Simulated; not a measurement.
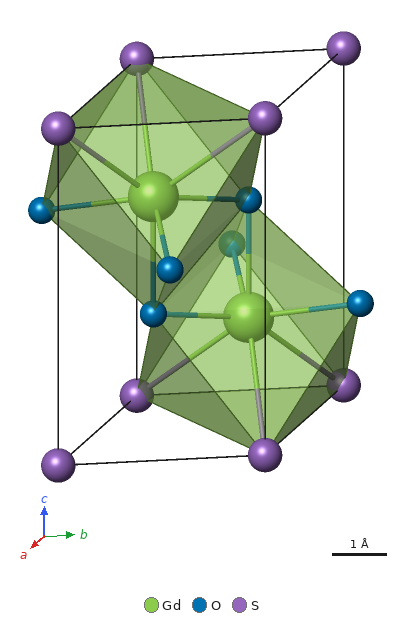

Fig. 1: The input geometry (polyhedral view of the cell of the calculation, seen at an oblique angle; polyhedra are completed across the faces of the cell). An atom can appear more than once, as a periodic image.

Run report: Gd₂SO₂, single-point calculation

The run: single-point calculation of Gd₂SO₂ (P-3m1, 5 atoms in the cell). Method and program: DFT, PBE, plane waves, PAW, spin-polarised.

The structure was built on a prototype by a generator; it need not be a known phase. Figures and captions count atoms from 1; the log counts them from 0 in places.

Log
```
Warning: scf.convergence.dr2_threshold = 1e-6 eV is looser than this run's default, which is 1e-7 eV or tighter. The error in the forces grows as the threshold's square root, so leave the key out unless less accurate forces are enough
Warning: output.stress: scf.convergence.dr2_threshold = 1e-6 eV is looser than the 5e-10 eV advised for a printed stress (1e-10 eV for each atom of the cell: 5). What an SCF threshold leaves in a stress goes as its square root, and in the free energy as the threshold itself, and one threshold admits the most on a small cell: of the crystals measured, under no hybrid functional and no lock of the moments, on runs that ended without the residual-converged pass, on stresses that held no estimate of that error, the worst erred by over 100 MPa in a component at 1e-7 eV an atom and by under 5 at 1e-10. Set scf.convergence.dr2_threshold to 5e-10 eV or tighter. The threshold is an SCF's pass mark: one that does not reach it within its budget of iterations ends unconverged, or closes short of it on a stop that the run arms, and scf.convergence.dr2_threshold's page says what that costs each kind of run
Engine: dft, aarch64-unknown-linux-gnu
Pseudopotentials: kind: paw
Pseudopotential: Gd, paw, valence charge 18, recommended cutoff 420 eV (normal), Gd.paw
Pseudopotential: O, paw, valence charge 6, recommended cutoff 420 eV (normal), O.paw
Pseudopotential: S, paw, valence charge 6, recommended cutoff 420 eV (normal), S.paw
Functional definition: PBE
  parameter kappa = 0.804
  parameter beta = 0.06672455060314922
  exchange = pbe_x(kappa = kappa, mu = beta*pi^2/3)
  correlation = pbe_c(beta = beta)
Crystal: 5 atoms, lattice volume = 86.705 Å³
Basis set: ecut = 700 eV, 3695 PW (Γ), exchange–correlation on 72×72×120 points (8 copies of the dense FFT grid, shifted against one another)
Bands: 42, of which v1, the nominal top of the filled ones, is band 27 counted from 1 (26 counted from 0)
Symmetry: 12 space group operations
Space group: P-3m1 (ITA 164), of the structure as read, at distance tolerance 4.4e-5 Å
Magnetic group: BNS 164.85 (UNI 1315), of the structure as read, at distance tolerance 4.4e-5 Å
k-points: 43 of 324
Non-local potential: Gd, projectors of the file, l = 0: 3, l = 1: 2, l = 2: 2, l = 3: 3
Non-local potential: O, projectors of the file, l = 0: 2, l = 1: 2, l = 2: 1
Non-local potential: S, projectors of the file, l = 0: 2, l = 1: 2, l = 2: 2
PAW form: soft (Blöchl's): semilocal exchange-correlation on the pseudo side does not see the compensation charge
PAW one-centre angular grid: Gd, 590 points (default); XC on 64 Gauss nodes
PAW one-centre angular grid: O, 110 points (default); XC on 64 Gauss nodes
PAW one-centre angular grid: S, 110 points (default); XC on 64 Gauss nodes
Initial density: superposition of atomic densities (chi_scale 0.1, normalization cell, long waves kept (reshape's long-wave potential 0.28 eV rms))
Starting moments: Σ|m| = 14.96 μB on 2 of 5 sites
Initial wavefunctions: pseudopotential atomic-orbital guess
Functional: x = pbe(κ = 0.804, μ = 0.2195149727645171), c = pbe(β = 0.06672455060314922)
SCF iter   1: F=—  HF=-20706.912992 eV  |F-HF|=—  |Δ(HF+E_count)|=         —  Δρ=2.09e-1 (↑2.09e-1 ↓2.01e-1)  dr2=1.08e1  dr2_m=3.17e1  M=14.000 μB ∫|m|=14.044 μB  β_m=1.00  ethr=3.10e-3  ⟨swp⟩=5.9  Hψ=13049  notcnv=0
preconditioner: auto → Resta (q_TF=auto, 2.521 Å⁻¹)  ε∞=7.1  [insulator: Δε(μ)=0.339 eV  Ē_g=11.413 eV  σ=0.020 eV  W_gap=1.00  n_scr=22 (ndim 8)  ℏωp=28.2 eV  f_vac=0.000  D(μ)=0.00/eV (n_scr^D=0)  ε∞_Penn≈7.1]
spin=Collinear: Resta preconditioning applied to the charge; magnetization (m = ρ↑ − ρ↓) channel mixes plain (no charge-response kernel on spin).
SCF iter   2: F=—  HF=-20701.818403 eV  |F-HF|=—  |Δ(HF+E_count)|=    5.09e0  Δρ=4.87e-2 (↑2.84e-2 ↓4.87e-2)  dr2=1.90e0  dr2_m=9.24e-1  M=14.000 μB ∫|m|=14.023 μB  β_m=1.00  ethr=3.10e-3  ⟨swp⟩=3.0  Hψ=8474  notcnv=0  defer=361
SCF iter   3: F=—  HF=-20705.529355 eV  |F-HF|=—  |Δ(HF+E_count)|=    3.71e0  Δρ=1.36e-2 (↑1.36e-2 ↓1.22e-2)  dr2=9.53e-1  dr2_m=5.40e-3  M=14.000 μB ∫|m|=14.000 μB  β_m=1.00  ethr=3.10e-3  ⟨swp⟩=2.3  Hψ=6702  notcnv=0  defer=362
SCF iter   4: F=—  HF=-20708.968457 eV  |F-HF|=—  |Δ(HF+E_count)|=    3.44e0  Δρ=5.25e-3 (↑5.25e-3 ↓4.47e-3)  dr2=1.42e-1  dr2_m=1.30e-3  M=14.000 μB ∫|m|=14.000 μB  β_m=1.00  ethr=1.76e-3  ⟨swp⟩=3.0  Hψ=6973  notcnv=0  defer=364
SCF iter   5: F=—  HF=-20710.629005 eV  |F-HF|=—  |Δ(HF+E_count)|=    1.66e0  Δρ=4.20e-3 (↑4.20e-3 ↓3.35e-3)  dr2=4.42e-2  dr2_m=1.55e-3  M=14.000 μB ∫|m|=14.000 μB  β_m=0.30  ethr=2.64e-4  ⟨swp⟩=3.0  Hψ=8292  notcnv=0  defer=365
Mixer restart at iter 5: flushing history
spin-set hold released at iteration 5 (site moments contracting): the magnetisation degrees of freedom join the quasi-Newton model from the next iteration; the mixer history was flushed
SCF iter   6: F=—  HF=-20711.389099 eV  |F-HF|=—  |Δ(HF+E_count)|=   7.60e-1  Δρ=3.10e-3 (↑3.10e-3 ↓2.43e-3)  dr2=2.52e-2  dr2_m=9.36e-4  M=14.000 μB ∫|m|=14.000 μB  β_m=0.65  ethr=8.18e-5  ⟨swp⟩=2.2  Hψ=6684  notcnv=0  defer=365
SCF iter   7: F=—  HF=-20712.143743 eV  |F-HF|=—  |Δ(HF+E_count)|=   7.55e-1  Δρ=2.05e-3 (↑2.05e-3 ↓1.21e-3)  dr2=9.61e-3  dr2_m=6.77e-4  M=14.000 μB ∫|m|=14.005 μB  β_m=0.60  ethr=4.67e-5  ⟨swp⟩=3.5  Hψ=7942  notcnv=0  defer=365
SCF iter   8: F=—  HF=-20712.141942 eV  |F-HF|=—  |Δ(HF+E_count)|=   1.80e-3  Δρ=8.07e-4 (↑6.93e-4 ↓8.07e-4)  dr2=2.83e-3  dr2_m=1.44e-4  M=14.000 μB ∫|m|=14.002 μB  β_m=0.65  ethr=1.78e-5  ⟨swp⟩=2.8  Hψ=6915  notcnv=0  defer=365
SCF iter   9: F=—  HF=-20712.142278 eV  |F-HF|=—  |Δ(HF+E_count)|=   3.36e-4  Δρ=3.97e-4 (↑3.72e-4 ↓3.97e-4)  dr2=1.13e-3  dr2_m=2.64e-5  M=14.000 μB ∫|m|=14.003 μB  β_m=0.83  ethr=5.23e-6  ⟨swp⟩=2.0  Hψ=5590  notcnv=0  defer=367
SCF iter  10: F=—  HF=-20712.142773 eV  |F-HF|=—  |Δ(HF+E_count)|=   4.95e-4  Δρ=3.40e-4 (↑3.40e-4 ↓2.64e-4)  dr2=4.01e-4  dr2_m=6.60e-6  M=14.000 μB ∫|m|=14.004 μB  β_m=0.76  ethr=2.10e-6  ⟨swp⟩=2.0  Hψ=5444  notcnv=0  defer=367
SCF iter  11: F=—  HF=-20712.142811 eV  |F-HF|=—  |Δ(HF+E_count)|=   3.83e-5  Δρ=1.01e-4 (↑1.01e-4 ↓9.64e-5)  dr2=5.17e-5  dr2_m=3.42e-7  M=14.000 μB ∫|m|=14.004 μB  β_m=0.78  ethr=7.43e-7  ⟨swp⟩=2.0  Hψ=5660  notcnv=0  defer=367
SCF iter  12: F=—  HF=-20712.142836 eV  |F-HF|=—  |Δ(HF+E_count)|=   2.52e-5  Δρ=2.26e-5 (↑2.26e-5 ↓2.01e-5)  dr2=1.95e-6  dr2_m=9.59e-8  M=14.000 μB ∫|m|=14.004 μB  β_m=0.89  ethr=9.58e-8  ⟨swp⟩=2.3  Hψ=5121  notcnv=0  defer=367
iter 13 met the thresholds in force, and the SCF goes on: an eigenvalue changes by 0.10 meV, over its tolerance of 0.07 meV (output.eigenvalues, Limitations)
SCF iter  13: F=-20712.142838 eV  HF=-20712.142838 eV  |F-HF|=3.44e-8  |Δ(HF+E_count)|=   1.74e-6  Δρ=5.07e-6 (↑4.03e-6 ↓5.07e-6)  dr2=6.05e-8  dr2_m=3.25e-9  M=14.000 μB ∫|m|=14.004 μB  β_m=0.94  ethr=1.85e-9  ⟨swp⟩=13.6  Hψ=19041  notcnv=0
iter 14 met the thresholds in force, and the SCF goes on: an eigenvalue changes by 0.06 meV, over its tolerance of 0.05 meV (output.eigenvalues, Limitations)
SCF iter  14: F=-20712.142838 eV  HF=-20712.142838 eV  |F-HF|=2.41e-9  |Δ(HF+E_count)|=   5.00e-8  Δρ=9.40e-7 (↑9.40e-7 ↓8.11e-7)  dr2=2.34e-9  dr2_m=1.25e-10  M=14.000 μB ∫|m|=14.004 μB  β_m=1.00  ethr=1.12e-10  ⟨swp⟩=1.9  Hψ=9473  notcnv=0
Mixer restart at iter 14: flushing history
SCF iter  15: F=-20712.142838 eV  HF=-20712.142838 eV  |F-HF|=6.56e-9  |Δ(HF+E_count)|=   5.32e-9  Δρ=1.20e-6 (↑1.05e-6 ↓1.20e-6)  dr2=6.79e-9  dr2_m=3.71e-11  M=14.000 μB ∫|m|=14.004 μB  ethr=4.33e-12  ⟨swp⟩=1.2  Hψ=9935  notcnv=0
SCF 1 converged in 15 iterations: F = -20712.142838 eV  dr2 = 6.79e-9
  greatest PAW one-centre occupation: 0.999 electrons in one spin orbital (limit 2), on the Gd atom at site 1 (counted from 0), in its partial waves of l = 0
```

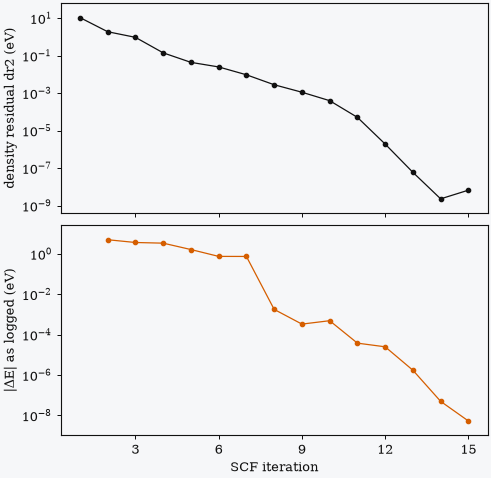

Fig. 2: Convergence of the self-consistent field: density residual dr2 and size of the energy change against the SCF iteration. The residual comes down, with one marked jump up, by a factor of about 3, at step 15.

```
SCF converged after 15 iterations
an eigenvalue changed by more than its tolerance at an iteration that met the thresholds in force, so the SCF went on 2 times, its first undamped step at iteration 14: the last check found none over its tolerance
Magnetization: 14.0000 μB (34.0000 up, 20.0000 down)
Absolute magnetization: 14.0045 μB (∫|ρ↑−ρ↓|, with the PAW one-centre terms)
Spin contamination: 0.0143 ħ² per cell (⟨S²⟩ above its minimum at these occupations)
Per-site moments (μB) at R_I (Å): [(6.797215698903874, 0.9537390480081309), (6.797215698903874, 0.9537390480081309), (0.006996937486112623, 0.9537390480081309), (0.0069969374861126475, 0.9537390480081309), (0.006669454502537755, 1.2047334681945236)]
Free energy (F): -20712.142838 eV
Harris-Foulkes:  -20712.142838 eV  (|F-HF|=6.56e-9)
Internal energy: -20712.142838 eV  (E = F + TS)
E sigma→0 (E₀):  -20712.142838 eV
Fermi energy:    11.839201 eV
--- Per-component energies (eV) ---
  E_band       = 13.688910
  E_kinetic    = 1266.578892
  E_local      = -5108.750903  (includes V_loc(G=0)·N_el)
  E_nonlocal   = 701.621411
  E_hartree    = 2112.592884
  E_xc         = -715.745207
  E_vxc        = -787.485052  (∫ρ·V_xc dr)
  E_paw        = -13814.892352  (= ΣΔE_a)
  E_vpaw       = -283.461550  (= ΣTr[D̂ρ^β])
  E_aug_tail   = 0.000477  (compensation charges beyond the density's cutoff)
  E_ewald      = -5153.548041
  E_smearing   = -0.000000  (= −TS)
  E_closure    = -0.000000  (closes the sum)
  Σ components = -20712.142838   (vs F -20712.142838, Δ=0.00e0)
--- Forces (eV/Å), atoms counted from 1 ---
  atom   1  Gd    -0.00000000     0.00000000     0.00123321
  atom   2  Gd     0.00000000    -0.00000000    -0.00123321
  atom   3  O     -0.00000000     0.00000000     0.00001732
  atom   4  O      0.00000000    -0.00000000    -0.00001732
  atom   5  S      0.00000000    -0.00000000     0.00000000
  max |Σ_I F_I| component: 7.40e-17 eV/Å
--- Stress (GPa, compression-positive) ---
       -0.012104      -0.000000       0.000000
       -0.000000      -0.012104      -0.000000
        0.000000      -0.000000      -0.010286
  P = ⅓ Tr σ = -0.0115 GPa (-0.115 kbar)
--- Band table (eV; the first three rows and the last of 86) ---
  k-point 0 ↑: bands = ["-32.4791", "-32.4436", "-10.5482", "-9.8336", "-9.8336", "-9.7595", "-9.7595", "-9.7536", "-5.8463", "-5.7180", "-0.2656", "7.2216", "7.2216", "7.2321", "7.3307", "7.4390", "7.4390", "7.9154", "7.9954", "7.9954", "8.0472", "8.0669", "8.0669", "8.1013", "8.1045", "8.2431", "8.2431", "8.2563", "8.4041", "8.4041", "8.6621", "10.5302", "10.7320", "10.7320", "14.0133", "14.8655", "14.8655", "15.4116", "16.5533", "16.5533", "16.6960", "17.6492"]
  k-point 1 ↑: bands = ["-32.4779", "-32.4448", "-10.5157", "-9.8319", "-9.8319", "-9.8021", "-9.7613", "-9.7613", "-5.8472", "-5.6786", "-0.3166", "7.1830", "7.1830", "7.1837", "7.4637", "7.4637", "7.4941", "7.8848", "8.0047", "8.0047", "8.0441", "8.0739", "8.0739", "8.1014", "8.1043", "8.1663", "8.1663", "8.1755", "8.4697", "8.4697", "8.9043", "10.1589", "10.7802", "10.7802", "14.2391", "15.0541", "15.0541", "15.6099", "16.1912", "16.1912", "16.8078", "17.5474"]
  k-point 2 ↑: bands = ["-32.4766", "-32.4461", "-10.4787", "-9.8550", "-9.8301", "-9.8301", "-9.7631", "-9.7631", "-5.8472", "-5.6399", "-0.3676", "7.1504", "7.1504", "7.1600", "7.4827", "7.4827", "7.7316", "7.7536", "8.0196", "8.0196", "8.0410", "8.0920", "8.0920", "8.0982", "8.0982", "8.1015", "8.1042", "8.1224", "8.5085", "8.5085", "9.4522", "9.4799", "10.8325", "10.8325", "14.5003", "15.3470", "15.3470", "15.6329", "15.7878", "15.7878", "17.1761", "17.4028"]
  k-point 42 ↓: bands = ["-29.3896", "-29.3896", "-9.0654", "-9.0654", "-7.9957", "-7.8868", "-7.6555", "-7.6555", "-4.3778", "-4.3778", "0.1140", "7.2945", "7.2945", "7.8134", "8.4844", "8.4844", "8.9584", "9.4581", "9.6350", "9.6350", "13.1243", "13.2040", "13.2040", "13.2256", "13.2897", "13.2897", "13.3251", "13.3251", "13.3370", "13.3885", "13.4919", "13.4919", "13.5751", "13.5751", "14.9627", "15.5241", "16.9321", "16.9321", "18.1247", "18.3202", "18.3202", "18.9154"]
```

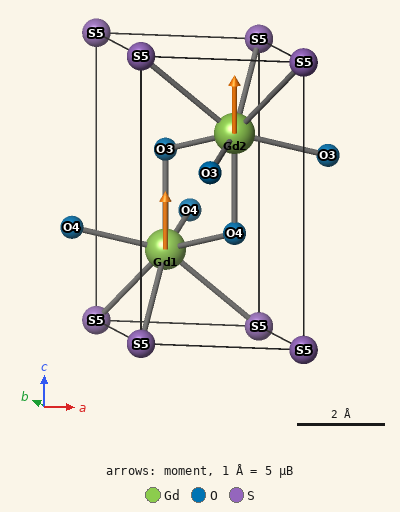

Fig. 3: Magnetic moments of the sites as orange arrows (ball-and-stick view of the cell of the calculation, seen slightly off an axis; bonded neighbours outside the cell are drawn too; atoms are numbered from 1 in the order of the input); small moments hardly show. The run is collinear, so the axis drawn is arbitrary. Site moments: Gd1, Gd2 (6.80 μB). They are counted near the atoms and needn't add up to the moment of the cell.

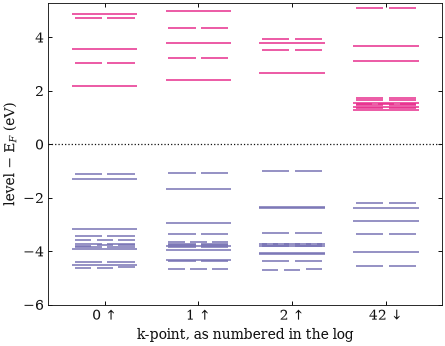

Fig. 4: Kohn–Sham levels near the Fermi level (dotted) at the few k-points that the log prints; levels within 0.02 eV of each other stand side by side. Among these points the highest filled and lowest empty levels are 2.29 eV apart; the gap on the full mesh, 2.01 eV, has an edge at a point that isn't printed.

The run was set up as follows.

Input file
```yaml
crystal:
  lattice:
    - [3.8682210705, 0.0, 0.0]
    - [-1.9341105352, 3.3499777145, 0.0]
    - [0.0, 0.0, 6.6910220803]
  atoms:
    - { symbol: Gd, position: [0.3333333333, 0.6666666667, 0.2812752133], spin: 7.48 }
    - { symbol: Gd, position: [0.6666666667, 0.3333333333, 0.7187247867], spin: 7.48 }
    - { symbol: O, position: [0.3333333333, 0.6666666667, 0.6292930443] }
    - { symbol: O, position: [0.6666666667, 0.3333333333, 0.3707069557] }
    - { symbol: S, position: [0.0, 0.0, 0.0] }
basis:
  ecutwfc: "700 eV"
kpoints:
  mp_grid: { grid: [9, 9, 4] }
hamiltonian:
  xc: pbe
scf:
  occupations: { method: gaussian, width: 0.02 }
  lower_state_search: "off"
  convergence: { dr2_threshold: 1.0e-06 }
output:
  forces: true
  eigenvalues: true
  stress: true
magnetization:
  spin_polarized: true
```

Launched with:
```bash
dft run input.yaml --threads 8 --pin off --max-ram 14336MiB --backend cpu --events-out ev --progress --plain --runs-dir out
```

Key numbers

```csv
quantity,value
outcome,converged
space group (tolerance 0.01 Å),P-3m1 (164)
electrons treated,54
free energy,−20712.1428 eV
Fermi energy,11.839 eV
gap on the k-point mesh,2.01 eV
net moment of the cell,14.00 μB
integrated absolute moment,14.00 μB
pressure,−0.01 GPa
largest force (length of the vector),0.001 eV/Å
hardware,"8 threads of Arm Neoverse N1, 24 GiB of memory available, shared host"
wall time,17 s (CPU time 2 min)
peak memory,1 GiB
```

Notes

Settings chosen away from the usual ones: scf.convergence.dr2_threshold set to 1e-06; basis.ecutwfc set to 700 eV (from 420). The program warns: the SCF threshold is loose for the printed forces; the SCF threshold is looser than advised for the printed stress. Semilocal DFT without U tends to delocalise the f electrons of such compounds and to underestimate the gap.
